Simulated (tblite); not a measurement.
**C5H12OSi: geometry relaxation**

System: C5H12OSi, SMILES O[SiH2]C1CCCC1.
Method: GFN2-xTB geometry optimisation, gas phase (tblite 0.8.0).

It belongs to a series of runs on one base structure; here: H on Si replaced by cPent.

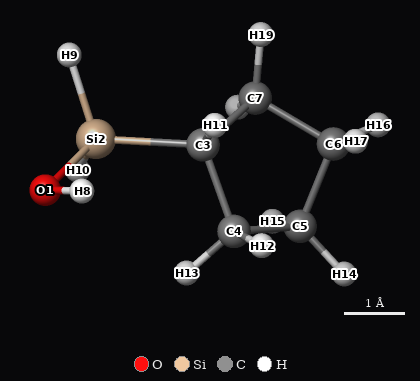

Fig. 1: The structure as given in the input (ball-and-stick view, seen at a tilt; atoms are numbered from 1 in the order of the input). Bond lengths as drawn: C–C 1.51 to 1.54 Å, C–H 1.09 to 1.12 Å, C–Si 1.84 Å, H–O 1.01 Å, H–Si 1.46 to 1.49 Å and O–Si 1.73 Å.

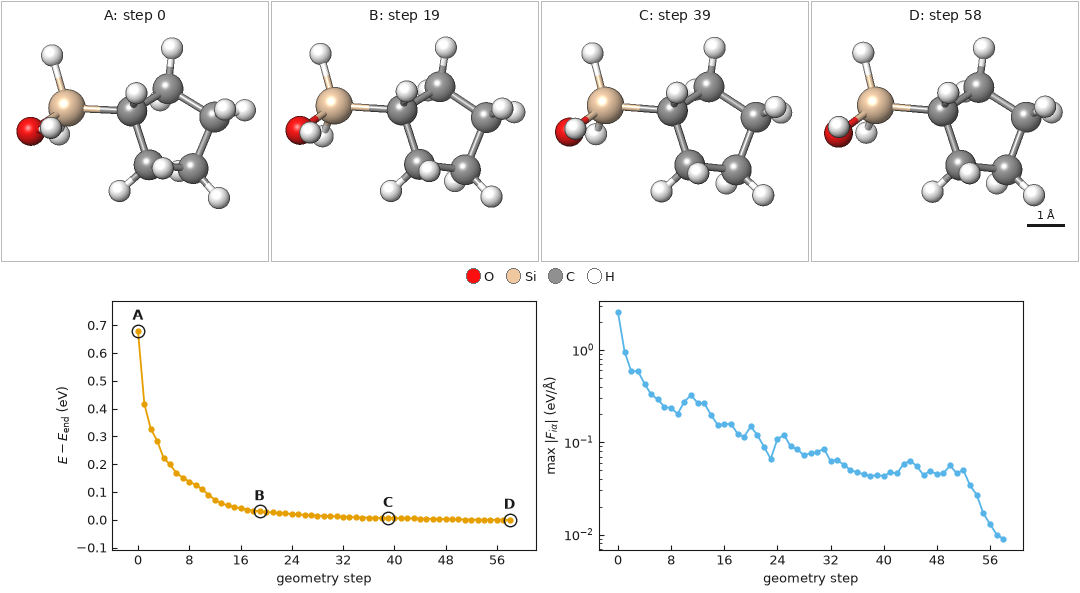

Fig. 2: Frames of the relaxation (ball-and-stick view, seen at a tilt) above the curves, on which the letters mark them (steps are counted from 0).

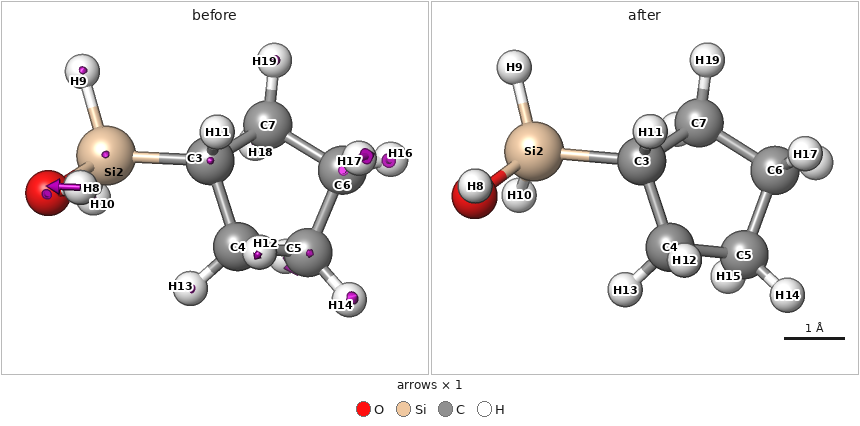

Fig. 3: Before (left) and after (right) the relaxation, at one scale (ball-and-stick view, seen at a tilt). The pink arrows give the displacements, at true length. The energy falls by 0.680 eV in 58 geometry steps. Largest force component: 2.6 eV/Å at the start, 0.009 eV/Å at the end. The largest move after the best rigid fit is that of H8, 0.60 Å. Largest moves by element: H 0.60 Å, C 0.18 Å, O 0.18 Å, Si 0.11 Å. Among the contacts that change: O1–Si2 1.727 → 1.628 Å, Si2–C3 1.837 → 1.904 Å, O1–H8 1.006 → 0.953 Å, C4–C5 1.505 → 1.533 Å. Among the angles that change: Si2–O1–H8 105.8° → 122.3°, O1–Si2–H10 111.5° → 100.9°, O1–Si2–H9 104.8° → 110.6°. (Atoms are counted from 1 in the order of the input.)

These pictures come from the run below.

**Input file**
```
{"job": {"kind": "relax", "xc": "GFN2-xTB", "basis": "xTB"}, "charge": 0, "multiplicity": 1}
O      2.944000     1.337500     0.345300
Si     2.145100    -0.162700     0.040500
C      0.374800     0.024900     0.494100
C     -0.337500     1.068900    -0.392600
C     -1.482700     0.286000    -0.976400
C     -1.833800    -0.627900     0.185300
C     -0.441900    -1.237300     0.369200
H      2.381100     1.813200     1.029800
H      2.784700    -1.128600     0.970700
H      2.301500    -0.579400    -1.347000
H      0.285200     0.425800     1.534700
H     -0.770300     1.849800     0.282000
H      0.342100     1.500900    -1.123900
H     -2.316600     0.895000    -1.327500
H     -1.071300    -0.387000    -1.761700
H     -2.574600    -1.384200    -0.075300
H     -2.130900    -0.016600     1.078800
H     -0.232300    -1.775800    -0.588000
H     -0.376300    -1.893300     1.254200
```

The first line tells a small driver script what to run in tblite; the rest is the geometry in Å.

Command:
```bash
OMP_NUM_THREADS=1 python <driver script> task.json out
```

**What the program printed**
```
step      E/eV     max force
  0    -616.41449    2.758
  1    -616.67769    1.194
  2    -616.76723    0.630
  3    -616.81025    0.756
  4    -616.87162    0.459
  5    -616.89553    0.366
  6    -616.92624    0.344
  7    -616.94287    0.283
  8    -616.95686    0.247
  9    -616.96891    0.232
 10    -616.98490    0.344
 11    -617.00379    0.402
 12    -617.02233    0.337
 13    -617.03535    0.293
 14    -617.04236    0.235
 15    -617.04768    0.172
 16    -617.05356    0.193
 17    -617.05837    0.215
 18    -617.06166    0.160
 19    -617.06402    0.116
 20    -617.06609    0.154
 21    -617.06822    0.135
 22    -617.07019    0.119
 23    -617.07182    0.083
 24    -617.07343    0.121
 25    -617.07517    0.147
 26    -617.07680    0.115
 27    -617.07814    0.091
 28    -617.07925    0.078
 29    -617.08030    0.085
 30    -617.08137    0.097
 31    -617.08243    0.090
 32    -617.08350    0.069
 33    -617.08456    0.070
 34    -617.08552    0.066
 35    -617.08627    0.054
 36    -617.08681    0.056
 37    -617.08728    0.053
 38    -617.08774    0.055
 39    -617.08811    0.052
 40    -617.08840    0.050
 41    -617.08871    0.050
 42    -617.08914    0.048
 43    -617.08962    0.085
 44    -617.09011    0.064
 45    -617.09056    0.057
 46    -617.09106    0.052
 47    -617.09161    0.056
 48    -617.09227    0.050
 49    -617.09272    0.048
 50    -617.09308    0.073
 51    -617.09343    0.054
 52    -617.09386    0.051
 53    -617.09420    0.043
 54    -617.09434    0.035
 55    -617.09448    0.021
 56    -617.09456    0.018
 57    -617.09459    0.012
 58    -617.09460    0.009
```

**Trajectory as extended XYZ (Å, eV, eV/Å), 6 of the 59 frames kept, from step=0 to step=58**
```
19
Properties=species:S:1:pos:R:3:forces:R:3 step=0 energy=-616.41449
O     2.9440    1.3375    0.3453   -2.2760  -0.8580   0.9080
Si    2.1451   -0.1627    0.0405    2.5840   0.8240   0.5030
C     0.3748    0.0249    0.4941   -0.2390   0.8390   0.9040
C    -0.3375    1.0689   -0.3926   -0.2450   0.5870   0.7370
C    -1.4827    0.2860   -0.9764   -0.2940  -0.3780  -0.5540
C    -1.8338   -0.6279    0.1853   -0.1310  -0.1530   0.1880
C    -0.4419   -1.2373    0.3692   -0.8470  -0.4010   0.3040
H     2.3811    1.8132    1.0298    1.3420  -0.5680  -1.3150
H     2.7847   -1.1286    0.9707   -0.1180   0.1420  -0.2710
H     2.3015   -0.5794   -1.3470    0.0850   0.2020  -0.0360
H     0.2852    0.4258    1.5347    0.1170  -0.5890  -0.3920
H    -0.7703    1.8498    0.2820    0.4870  -0.1680  -0.7430
H     0.3421    1.5009   -1.1239   -0.2420   0.2310  -0.0530
H    -2.3166    0.8950   -1.3275    0.1530  -0.0630  -0.1650
H    -1.0713   -0.3870   -1.7617   -0.6310   0.7300  -0.0230
H    -2.5746   -1.3842   -0.0753   -0.1830   0.1850   0.2020
H    -2.1309   -0.0166    1.0788    0.0480  -0.7450  -0.7310
H    -0.2323   -1.7758   -0.5880    0.2160   0.0400   1.0770
H    -0.3763   -1.8933    1.2542    0.1750   0.1420  -0.5410
19
Properties=species:S:1:pos:R:3:forces:R:3 step=12 energy=-617.02233
O     2.9236    1.2599    0.3110    0.1720   0.1710   0.0280
Si    2.2138   -0.1859    0.1127   -0.2300   0.0670  -0.0990
C     0.3677    0.0278    0.5307    0.0130   0.0580   0.0350
C    -0.3599    1.0649   -0.3747    0.1570  -0.0370   0.0610
C    -1.5423    0.3059   -0.9811    0.0960   0.0990   0.0110
C    -1.8705   -0.6909    0.1215    0.0510  -0.0570  -0.0550
C    -0.4822   -1.2497    0.4207    0.1360   0.1760   0.1010
H     2.5615    1.8939    0.9215    0.0460   0.0750   0.0590
H     2.8524   -1.1893    0.9492    0.0220  -0.1160   0.1630
H     2.4258   -0.4409   -1.2963    0.0080  -0.0990  -0.2300
H     0.3081    0.3772    1.5733   -0.0870  -0.0270  -0.1240
H    -0.7267    1.9069    0.2229    0.0830  -0.0920  -0.0720
H     0.2942    1.4634   -1.1515   -0.0120   0.0310   0.0310
H    -2.3637    0.9702   -1.2492   -0.0310  -0.0550   0.0400
H    -1.2128   -0.2281   -1.8769   -0.1150   0.0310   0.0440
H    -2.6038   -1.4412   -0.1576   -0.0260  -0.1080  -0.0970
H    -2.2414   -0.1415    0.9916   -0.0330  -0.1270  -0.0090
H    -0.1244   -1.8627   -0.4189   -0.1970   0.0610   0.2670
H    -0.4294   -1.8308    1.3436   -0.0520  -0.0520  -0.1530
19
Properties=species:S:1:pos:R:3:forces:R:3 step=23 energy=-617.07182
O     2.9818    1.2595    0.3050   -0.0050   0.0150  -0.0430
Si    2.2122   -0.1622    0.1004    0.0510  -0.0070   0.0230
C     0.3712    0.0337    0.5340   -0.0500   0.0590   0.0030
C    -0.3440    1.0599   -0.3796   -0.0470   0.0430  -0.0350
C    -1.5572    0.3296   -0.9618   -0.0270  -0.0060   0.0060
C    -1.8731   -0.7238    0.0948   -0.0360  -0.0110  -0.0290
C    -0.4824   -1.2406    0.4554   -0.0530   0.0220  -0.0210
H     2.6722    1.9295    0.9079    0.0130  -0.0410   0.0220
H     2.8168   -1.1746    0.9635    0.0190  -0.0470   0.0660
H     2.4366   -0.4430   -1.3106   -0.0390  -0.0220  -0.0450
H     0.2979    0.4018    1.5627    0.0050   0.0110   0.0580
H    -0.6735    1.9215    0.2039   -0.0260   0.0010   0.0330
H     0.3048    1.4438   -1.1669    0.0140  -0.0460  -0.0520
H    -2.3928    1.0011   -1.1603    0.0060   0.0030   0.0360
H    -1.2940   -0.1653   -1.8992    0.0340   0.0150   0.0310
H    -2.5390   -1.5047   -0.2698    0.0130  -0.0300  -0.0260
H    -2.3430   -0.2524    0.9623    0.0510  -0.0210  -0.0170
H    -0.1290   -1.9013   -0.3386    0.0310   0.0270   0.0100
H    -0.4752   -1.8032    1.3894    0.0480   0.0350  -0.0210
19
Properties=species:S:1:pos:R:3:forces:R:3 step=35 energy=-617.08627
O     2.9875    1.2528    0.2416   -0.0130   0.0000   0.0090
Si    2.1991   -0.1671    0.1132    0.0060  -0.0140  -0.0070
C     0.3601    0.0688    0.5472    0.0260  -0.0050   0.0060
C    -0.3552    1.0767   -0.3835    0.0100   0.0160   0.0030
C    -1.5758    0.3445   -0.9462   -0.0180   0.0050  -0.0220
C    -1.8643   -0.7524    0.0724   -0.0180  -0.0120  -0.0150
C    -0.4672   -1.2214    0.4621    0.0100   0.0090  -0.0090
H     2.7696    1.8711    0.9337    0.0500   0.0110   0.0020
H     2.7904   -1.1659    1.0121   -0.0200   0.0320  -0.0230
H     2.3812   -0.4871   -1.2984    0.0010  -0.0180   0.0380
H     0.2771    0.4420    1.5744   -0.0050   0.0050   0.0080
H    -0.6639    1.9571    0.1808   -0.0270   0.0250   0.0220
H     0.2884    1.4218   -1.1927    0.0340   0.0110  -0.0010
H    -2.4241    1.0096   -1.0984   -0.0330   0.0310   0.0070
H    -1.3251   -0.1061   -1.9073   -0.0020  -0.0430  -0.0100
H    -2.4759   -1.5508   -0.3437   -0.0310  -0.0440   0.0070
H    -2.3811   -0.3389    0.9405    0.0150   0.0250   0.0010
H    -0.0750   -1.8754   -0.3186    0.0020  -0.0100   0.0090
H    -0.4557   -1.7700    1.4034    0.0140  -0.0250  -0.0240
19
Properties=species:S:1:pos:R:3:forces:R:3 step=46 energy=-617.09106
O     2.9913    1.2594    0.2157    0.0150  -0.0200  -0.0210
Si    2.1925   -0.1569    0.1247   -0.0440   0.0230   0.0170
C     0.3514    0.0795    0.5517   -0.0240   0.0220  -0.0060
C    -0.3696    1.0811   -0.3829    0.0200   0.0150  -0.0040
C    -1.5878    0.3421   -0.9501    0.0300   0.0300  -0.0010
C    -1.8639   -0.7615    0.0653    0.0130   0.0080   0.0020
C    -0.4613   -1.2187    0.4509    0.0090   0.0030   0.0140
H     2.8738    1.8600    0.9466    0.0110  -0.0190  -0.0040
H     2.7736   -1.1484    1.0337    0.0130   0.0090   0.0360
H     2.3712   -0.5229   -1.2741    0.0120   0.0290  -0.0050
H     0.2543    0.4500    1.5791    0.0070  -0.0180  -0.0100
H    -0.6897    1.9628    0.1761    0.0110  -0.0270   0.0110
H     0.2840    1.4275   -1.1837   -0.0170   0.0140  -0.0320
H    -2.4383    1.0085   -1.0887   -0.0270  -0.0090  -0.0080
H    -1.3436   -0.1018   -1.9162    0.0150  -0.0160   0.0010
H    -2.4728   -1.5673   -0.3420   -0.0160  -0.0080  -0.0100
H    -2.3755   -0.3458    0.9350   -0.0040  -0.0050   0.0250
H    -0.0567   -1.8607   -0.3337   -0.0240   0.0000  -0.0070
H    -0.4430   -1.7776    1.3853    0.0010  -0.0320   0.0040
19
Properties=species:S:1:pos:R:3:forces:R:3 step=58 energy=-617.09460
O     3.0049    1.2601    0.1893   -0.0030  -0.0020  -0.0050
Si    2.1868   -0.1462    0.1392   -0.0010  -0.0030  -0.0040
C     0.3417    0.0838    0.5483    0.0010   0.0010   0.0000
C    -0.3831    1.0855   -0.3831   -0.0020  -0.0020  -0.0030
C    -1.5956    0.3386   -0.9510   -0.0040  -0.0010  -0.0010
C    -1.8680   -0.7631    0.0680   -0.0010   0.0010   0.0010
C    -0.4613   -1.2205    0.4367    0.0000   0.0030   0.0000
H     2.9797    1.8366    0.9477   -0.0010   0.0010   0.0060
H     2.7615   -1.1117    1.0826    0.0000   0.0070  -0.0010
H     2.3747   -0.5250   -1.2545    0.0090  -0.0020  -0.0010
H     0.2347    0.4457    1.5772    0.0010  -0.0050   0.0050
H    -0.7081    1.9595    0.1841    0.0000  -0.0020  -0.0020
H     0.2628    1.4424   -1.1858    0.0050  -0.0030   0.0010
H    -2.4527    0.9947   -1.1003   -0.0010   0.0040   0.0010
H    -1.3415   -0.1129   -1.9115    0.0030   0.0010   0.0000
H    -2.4839   -1.5669   -0.3346    0.0000   0.0030   0.0020
H    -2.3688   -0.3468    0.9444   -0.0020  -0.0050   0.0020
H    -0.0637   -1.8468   -0.3643   -0.0010   0.0030   0.0000
H    -0.4300   -1.7977    1.3601   -0.0010   0.0010   0.0000
```

**Key numbers**

- outcome: converged
- total energy: −617.0946 eV
- hardware: 1 CPU thread, shared host
- peak memory: 0.18 GiB

Time and hardware: the GFN2-xTB geometry optimisation behind this (19 atoms in its input) needed 0.34 s (wall time) on one thread of Arm Neoverse V2. The machine was shared with other jobs, which can slow a run.
